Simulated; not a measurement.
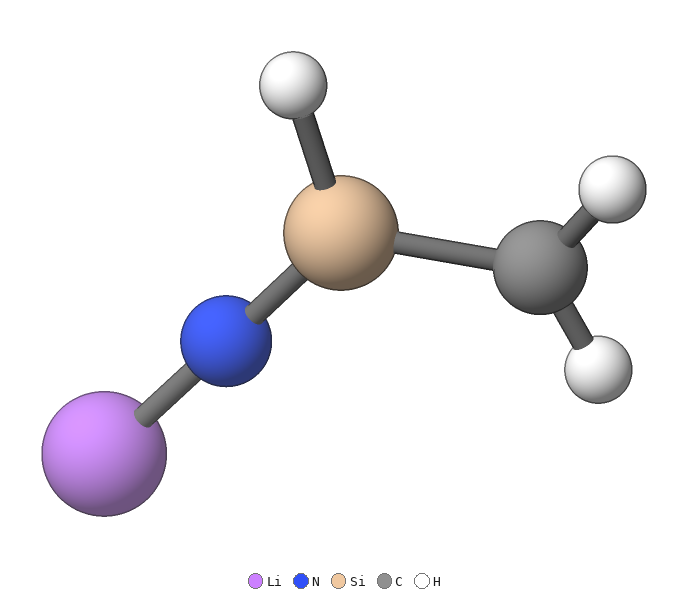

(Drawn from a calculation with the program.)

Ball-and-stick drawing of a structure. Every bond is drawn as one stick, whatever its order.

Charge 0, doublet.

What does the picture show?

The molecule is CH₃LiNSi. The point group is Cs. It is an open-shell species. All atoms lie on one plane. Coordination: 1 N linear; 1 Si trigonal planar; 1 C trigonal planar.

The run behind this (7 atoms in its input) took 27 s (wall time) on 2 threads of Arm Neoverse V2. The host was shared, so the time is rough. The program was a development build.
